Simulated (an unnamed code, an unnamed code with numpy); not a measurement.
## InGa7As8 (alloy, x = 0.875, one random ordering in a cell of 16 atoms, cell built by hand): Seebeck coefficient, 300 K against p-type doping, fitted and tested on a withheld row

The structure was built from a prototype and need not be the compound's stable phase.

System: InGa7As8 (alloy, x = 0.875, one random ordering in a cell of 16 atoms, cell built by hand), 1 In, 7 Ga and 8 As in the cell, space group F-43m. Cell as run: a = 8.094, b = 8.094, c = 8.094 Å, angles 60.0, 60.0, 60.0°, 16 atoms.

Method: DFT r2SCAN, scalar-relativistic, plane waves, PAW; PAW set soft_1 (unnamed code). Settings shared by all rows: cutoff 500 eV. The valence top is 3-fold degenerate, so holes have several branches whose masses depend on direction. Spin–orbit coupling, left out here, would split a branch off, which lowers the hole density of states and the p-type Seebeck coefficient. At 300 K and 1e18 cm⁻³ the holes give a Lorenz number of 2.50e-8 V²/K², against 1.86e-8 for one parabolic band: non-parabolic or further bands raise it, and so does an edge that the interpolation resolves poorly, so the value is rough. Semilocal functionals usually give gaps that are too small, and light masses that are too light along with them. Spin–orbit coupling is left out, which can shift and split bands of the heavier elements.

Boltzmann transport in rigid bands with a constant relaxation time, without phonon drag. Mean of the diagonal.

Computed values, one withheld:

```
p-type doping (cm⁻³)  Seebeck coefficient, 300 K (μV/K)
            1.000e17                              716.7
            1.000e18                              518.7
            3.000e18                                  ?
            1.000e19                              324.3
            3.000e19                              239.4
            1.000e20                              169.1
            3.000e20                              111.4
            1.000e21                               41.0
```

Q: Choose a law, fit it, and give the withheld Seebeck coefficient, 300 K (p-type doping = 3.000e18 cm⁻³).

**Law.** For a non-degenerate semiconductor the Seebeck coefficient moves by (k/e) ln 10 = 198 μV/K for each decade of carriers, a straight line in log10 n. Only rows with |S| over 200 μV/K (a picked bound, near the onset of degeneracy) and past any maximum of |S| are used. In symbols, S = c0 + c1 log10 n, with Seebeck coefficient, 300 K in μV/K.

**Fit.** Least squares on 4 rows: the means are 18.3693 for log10 n and 449.775 for the value; the sums about the means are Sxx = 3.63615 and Sxy = -703.124. So c1 = Sxy/Sxx = -193.371 and c0 = 449.775 − c1 × 18.3693 = 4001.85.

```
p-type doping (cm⁻³)  log10 n  computed     fit  computed − fit
            1.000e17       17     716.7  714.54            2.16
            1.000e18       18     518.7  521.17           -2.47
            1.000e19       19     324.3  327.80           -3.50
            3.000e19   19.477     239.4  235.56            3.84
```

The slope is -193 μV/K a decade, 97 % of the non-degenerate 198.

**Prediction.** At p-type doping = 3.000e18 cm⁻³, log10 n = 18.477, so the law predicts 428.93 μV/K. The computed value is 424.9 μV/K, 4.03 below the prediction (0.9 % of it). The row lies between fitted rows, so this is an interpolation. The miss is 1.3 times the rms residual of the fit, 3.07.

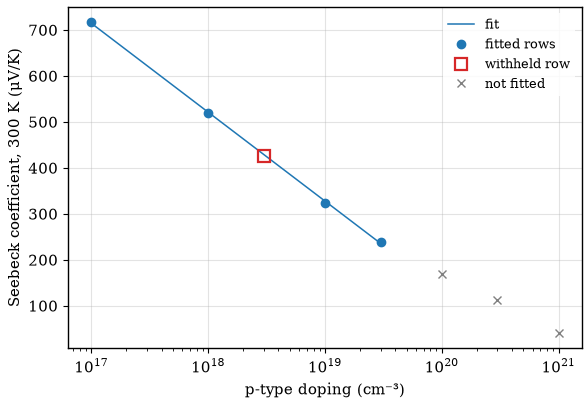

The rows, the fitted law and the withheld row.

Measured cost of this study's runs, whether or not they are used above (unnamed code, r2SCAN, InGa7As8, 16 atoms, k-mesh 4×4×4, cutoff 500 eV), all on 4 threads of Intel Xeon at 2.50GHz (Skylake/Cascade Lake), shared host:

| run | dense mesh | runs | wall time |
| --- | --- | --- | --- |
| SCF | – | 1 | 65 s |
| cell relaxation | – | 3 | 2.7 to 5 min each |
| SCF, dense-mesh levels and bands, from a saved state | 6×6×6 | 1 | 3.1 min |
| SCF and states at listed k-points, from a saved state | – | 1 | 7.4 min |

Each time is that of one step. Some steps read the files of earlier runs, which need not all be listed here.

[Launcher and loader lines and one remark on files are left out of these logs.]

[Logs are printed without paths, hosts, clocks, repeated set-up lines and the standing remarks that a program may print on its own settings, such as how far it seeks lower states.]

[Hosts, paths, dates, database ids (printed as entryN), source tags and the programs' standing remarks are cut or masked in the printed files.]
